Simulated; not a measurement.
The electronic bands computed for W wire along [110], 23 atoms a period.

Computed with an electronic-structure code: DFT PBE, plane waves, PAW; bands of a perfect wire; PAW set soft_1. Run with cutoff 420 eV, 1×1×19 k-mesh, Fermi-Dirac occupations, smearing width 0.05 eV, PAW set soft 1. The program's warnings: xc potential rough in thin density. Spin-orbit coupling is left out.

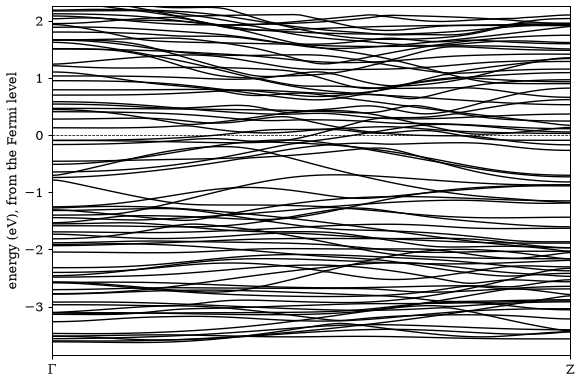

Electronic bands along the path.

Question: Describe the result.

An even count of 322 valence electrons could fill 161 bands, but bands overlap in energy here, so the system is a metal. Of the bands kept, 3 cross the Fermi level on this path.

The run (SCF, bands and DOS, PBE, W, 23 atoms, k-mesh 1×1×19, cutoff 420 eV) took 7.3 min on 4 threads of Arm Neoverse V1, shared host.

[Hosts, paths, dates, database ids (printed as entryN), source tags and the programs' standing remarks are cut or masked in the printed files.]
